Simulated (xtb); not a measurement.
## Geometry relaxation of C2H6BrNSn (part 1 of 4)

C2H6BrNSn, SMILES C[N](C)[Sn][Br], computed with GFN2-xTB (xtb 6.7.1).

The geometry: force field.

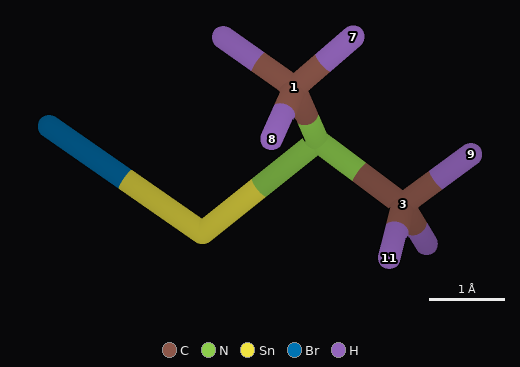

Figure 1. The starting structure (stick view, seen at a tilt; atoms are numbered from 1 in the order of the input). Sticks mark near contacts.

Input (mol.coord):
```
$coord
     -1.599086246658     -0.161760556268      1.424097607518  c
      0.704111954036      0.615861744016      0.213161106858  n
      2.230254772283     -1.621196042316     -0.162327474105  c
      0.096565004968      2.190381551054     -3.310422225119  sn
     -2.640325341327      6.108539697853     -2.809077884256  br
     -2.868793229794      1.668439195432      1.670517894169  h
     -1.295218285819     -0.909147238557      3.304186128908  h
     -2.680198562557     -1.420885073106      0.206736038034  h
      2.748606648268     -2.458533688138      1.802798722893  h
      4.112233019798     -1.072230603113     -0.988893681017  h
      1.315438355352     -3.047183375959     -1.311658903103  h
$end
```

Run as:
```bash
xtb mol.coord --gfn 2 --opt tight > xtb.out
```

Log:
```
* xtb version 6.7.1
   ID    Z sym.   atoms
    1    6 c      1, 3
    2    7 n      2
    3   50 sn     4
    4   35 br     5
    5    1 h      6-11

           -------------------------------------------------
          |                Calculation Setup                |
           -------------------------------------------------

          program call               : xtb mol.coord --gfn 2 --opt tight
          coordinate file            : mol.coord
          omp threads                :                     1

           -------------------------------------------------
          |                 G F N 2 - x T B                 |
           -------------------------------------------------

      * Hamiltonian:
        H0-scaling (s, p, d)           1.850000    2.230000    2.230000
        zeta-weighting                 0.500000
      * Dispersion:
        s8                             2.700000
        a1                             0.520000
        a2                             5.000000
        s9                             5.000000
      * Repulsion:
        kExp                           1.500000    1.000000
        rExp                           1.000000
      * Coulomb:
        alpha                          2.000000
        third order                    shell-resolved
        anisotropic                    true
        a3                             3.000000
        a5                             4.000000
        cn-shift                       1.200000
        cn-exp                         4.000000
        max-rad                        5.000000

          ...................................................
          :                      SETUP                      :
          :.................................................:
          :  # basis functions                  38          :
          :  # atomic orbitals                  36          :
          :  # shells                           18          :
          :  # electrons                        30          :
          :  max. iterations                   250          :
          :  Hamiltonian                  GFN2-xTB          :
          :  restarted?                      false          :
          :  GBSA solvation                  false          :
          :  PC potential                    false          :
          :  electronic temp.          300.0000000     K    :
          :  accuracy                    1.0000000          :
          :  -> integral cutoff          0.2500000E+02      :
          :  -> integral neglect         0.1000000E-07      :
          :  -> SCF convergence          0.1000000E-05 Eh   :
          :  -> wf. convergence          0.1000000E-03 e    :
          :  Broyden damping             0.4000000          :
          :  net charge                          0          :
          :  unpaired electrons                  0          :
          ...................................................

 iter      E             dE          RMSdq      gap      omega  full diag
   1    -14.4316628 -0.144317E+02  0.186E+01    0.82       0.0  T
   2    -14.9796169 -0.547954E+00  0.289E+01    5.95       1.0  T
   3    -15.9444433 -0.964826E+00  0.140E+01    5.97       1.0  T
   4    -16.5601820 -0.615739E+00  0.737E+00    3.18       1.0  T
   5    -16.4959112  0.642708E-01  0.548E+00    3.68       1.0  T
   6    -16.5311997 -0.352885E-01  0.441E+00    3.38       1.0  T
   7    -16.6225716 -0.913719E-01  0.194E+00    2.00       1.0  T
   8    -16.6187614  0.381023E-02  0.281E+00    2.23       1.0  T
   9    -16.6213836 -0.262225E-02  0.988E-01    1.96       1.0  T
  10    -16.6224554 -0.107178E-02  0.100E+00    2.03       1.0  T
  11    -16.6190711  0.338432E-02  0.138E+00    2.46       1.0  T
  12    -16.6201718 -0.110077E-02  0.117E+00    2.43       1.0  T
  13    -16.6238335 -0.366168E-02  0.362E-01    2.25       1.0  T
  14    -16.6242438 -0.410313E-03  0.731E-02    2.18       1.0  T
  15    -16.6242531 -0.930520E-05  0.155E-02    2.16       1.9  T
  16    -16.6242486  0.454549E-05  0.364E-02    2.15       1.0  T
  17    -16.6242540 -0.536864E-05  0.171E-02    2.16       1.8  T
  18    -16.6242545 -0.572338E-06  0.685E-03    2.16       4.4  T
  19    -16.6242547 -0.129112E-06  0.701E-04    2.16      43.0  T
  20    -16.6242547  0.117101E-08  0.803E-04    2.16      37.5  T

   *** convergence criteria satisfied after 20 iterations ***

         #    Occupation            Energy/Eh            Energy/eV
      -------------------------------------------------------------
         1        2.0000           -0.8563233             -23.3017
       ...           ...                  ...                  ...
         9        2.0000           -0.4825675             -13.1313
        10        2.0000           -0.4532243             -12.3329
        11        2.0000           -0.4343205             -11.8185
        12        2.0000           -0.4212168             -11.4619
        13        2.0000           -0.4180004             -11.3744
        14        2.0000           -0.4099998             -11.1567
        15        2.0000           -0.3520487              -9.5797 (HOMO)
        16                         -0.2726204              -7.4184 (LUMO)
        17                         -0.1986256              -5.4049
        18                         -0.1687098              -4.5908
        19                         -0.1158865              -3.1534
        20                         -0.0986048              -2.6832
       ...                                ...                  ...
        36                          0.7502580              20.4156
      -------------------------------------------------------------
                  HL-Gap            0.0794283 Eh            2.1614 eV
             Fermi-level           -0.3123345 Eh           -8.4991 eV

 SCC (total)                   0 d,  0 h,  0 min,  0.014 sec
 SCC setup                      ...        0 min,  0.000 sec (  0.812%)
 Dispersion                     ...        0 min,  0.000 sec (  0.495%)
 classical contributions        ...        0 min,  0.000 sec (  0.085%)
 integral evaluation            ...        0 min,  0.001 sec ( 10.294%)
 iterations                     ...        0 min,  0.010 sec ( 68.060%)
 molecular gradient             ...        0 min,  0.003 sec ( 19.464%)
 printout                       ...        0 min,  0.000 sec (  0.676%)

         :::::::::::::::::::::::::::::::::::::::::::::::::::::
         ::                     SUMMARY                     ::
         :::::::::::::::::::::::::::::::::::::::::::::::::::::
         :: total energy             -16.513035654796 Eh    ::
         :: gradient norm              0.102155239902 Eh/a0 ::
         :: HOMO-LUMO gap              2.161354711646 eV    ::
         ::.................................................::
         :: SCC energy               -16.624245686989 Eh    ::
         :: -> isotropic ES            0.007891484687 Eh    ::
         :: -> anisotropic ES          0.002727666671 Eh    ::
         :: -> anisotropic XC         -0.006322678264 Eh    ::
         :: -> dispersion             -0.008502721980 Eh    ::
         :: repulsion energy           0.111210032192 Eh    ::
         :: add. restraining           0.000000000000 Eh    ::
         :: total charge              -0.000000000000 e     ::
         :::::::::::::::::::::::::::::::::::::::::::::::::::::

      -----------------------------------------------------------
     |                   =====================                   |
     |                        A N C O P T                        |
     |                   =====================                   |
     |               Approximate Normal Coordinate               |
     |                Rational Function Optimizer                |
      -----------------------------------------------------------

          ...................................................
          :                      SETUP                      :
          :.................................................:
          :   optimization level             tight          :
          :   max. optcycles                   200          :
          :   ANC micro-cycles                  20          :
          :   degrees of freedom                27          :
          :.................................................:
          :   RF solver                   davidson          :
          :   write xtbopt.log                true          :
          :   linear?                        false          :
          :   energy convergence         0.1000000E-05 Eh   :
          :   grad. convergence          0.8000000E-03 Eh/α :
          :   maximum RF displ.          1.0000000          :
          :   Hlow (freq-cutoff)         0.1000000E-01      :
          :   Hmax (freq-cutoff)         5.0000000          :
          :   S6 in model hess.         20.0000000          :
          ...................................................

generating ANC from exact Hessian ...
Using Lindh-Hessian (1995)
 Shifting diagonal of input Hessian by    9.5473129350177911E-003
 Lowest  eigenvalues of input Hessian
    0.000000    0.000000    0.000000    0.000000    0.000000    0.000000
    0.010000    0.010880    0.015348    0.015836    0.016981    0.023296
    0.027818    0.047571    0.059052    0.070061    0.076117    0.085381
 Highest eigenvalues
    0.891734    0.935361    1.079883    1.157684    1.242400    1.399472

........................................................................
.............................. CYCLE    1 ..............................
........................................................................

 iter      E             dE          RMSdq      gap      omega  full diag
   1    -16.6242547 -0.166243E+02  0.349E-04    2.16       0.0  T
   2    -16.6242547  0.459067E-09  0.698E-04    2.16      43.2  T
   3    -16.6242547 -0.719943E-09  0.194E-04    2.16     155.2  T
     SCC iter.                  ...        0 min,  0.002 sec
     gradient                   ...        0 min,  0.003 sec
 * total energy  :   -16.5130357 Eh     change       -0.2036245E-08 Eh
   gradient norm :     0.1021540 Eh/α   predicted     0.0000000E+00 (-100.00%)
   displ. norm   :     0.5188943 α      lambda       -0.2701318E-01
   maximum displ.:     0.3384629 α      in ANC's #6, #5, #2, ...

........................................................................
.............................. CYCLE    2 ..............................
........................................................................

 iter      E             dE          RMSdq      gap      omega  full diag
   1    -16.6471020 -0.166471E+02  0.230E+00    2.07       0.0  T
   2    -16.6466762  0.425726E-03  0.178E+00    2.14       1.0  T
   3    -16.6467930 -0.116807E-03  0.125E+00    1.93       1.0  T
   4    -16.6450301  0.176298E-02  0.123E+00    2.23       1.0  T
   5    -16.6481519 -0.312185E-02  0.264E-01    2.05       1.0  T
   6    -16.6481598 -0.785045E-05  0.116E-01    2.01       1.0  T
   7    -16.6482063 -0.465606E-04  0.353E-02    2.03       1.0  T
   8    -16.6482070 -0.679792E-06  0.171E-02    2.03       1.8  T
   9    -16.6482075 -0.536703E-06  0.131E-02    2.03       2.3  T
  10    -16.6482076 -0.696812E-07  0.455E-03    2.03       6.6  T
  11    -16.6482076 -0.173639E-08  0.291E-03    2.03      10.4  T
  12    -16.6482076 -0.290681E-08  0.989E-04    2.03      30.5  T
  13    -16.6482076 -0.113729E-08  0.378E-04    2.03      79.7  T
     SCC iter.                  ...        0 min,  0.006 sec
     gradient                   ...        0 min,  0.003 sec
 * total energy  :   -16.5312957 Eh     change       -0.1826006E-01 Eh
   gradient norm :     0.0396451 Eh/α   predicted    -0.1714326E-01 (  -6.12%)
   displ. norm   :     0.4972889 α      lambda       -0.9146133E-02
   maximum displ.:     0.3129115 α      in ANC's #6, #3, #2, ...

........................................................................
.............................. CYCLE    3 ..............................
........................................................................

 iter      E             dE          RMSdq      gap      omega  full diag
   1    -16.6575589 -0.166576E+02  0.236E+00    2.04       0.0  T
   2    -16.6576752 -0.116346E-03  0.154E+00    2.10       1.0  T
   3    -16.6570398  0.635406E-03  0.392E-01    1.99       1.0  T
   4    -16.6564992  0.540593E-03  0.694E-01    2.19       1.0  T
   5    -16.6576985 -0.119929E-02  0.164E-01    2.10       1.0  T
   6    -16.6577275 -0.289773E-04  0.708E-02    2.06       1.0  T
   7    -16.6577425 -0.149676E-04  0.444E-02    2.08       1.0  T
   8    -16.6577435 -0.104181E-05  0.137E-02    2.07       2.2  T
   9    -16.6577437 -0.180537E-06  0.953E-03    2.07       3.2  T
  10    -16.6577438 -0.879685E-07  0.453E-03    2.07       6.7  T
  11    -16.6577438 -0.300954E-07  0.997E-04    2.07      30.2  T
  12    -16.6577438  0.901387E-09  0.113E-03    2.07      26.7  T
  13    -16.6577438 -0.209187E-08  0.455E-04    2.07      66.3  T
     SCC iter.                  ...        0 min,  0.006 sec
     gradient                   ...        0 min,  0.003 sec
 * total energy  :   -16.5363797 Eh     change       -0.5083948E-02 Eh
   gradient norm :     0.0281140 Eh/α   predicted    -0.5703956E-02 (  12.20%)
   displ. norm   :     0.4246154 α      lambda       -0.6048609E-02
   maximum displ.:     0.2882265 α      in ANC's #8, #3, #6, ...

........................................................................
.............................. CYCLE    4 ..............................
........................................................................
```

Timing: the xtb run behind this (11 atoms in its input) took 0.23 s (wall time) on one thread of Arm Neoverse N1. The host was shared with other jobs.
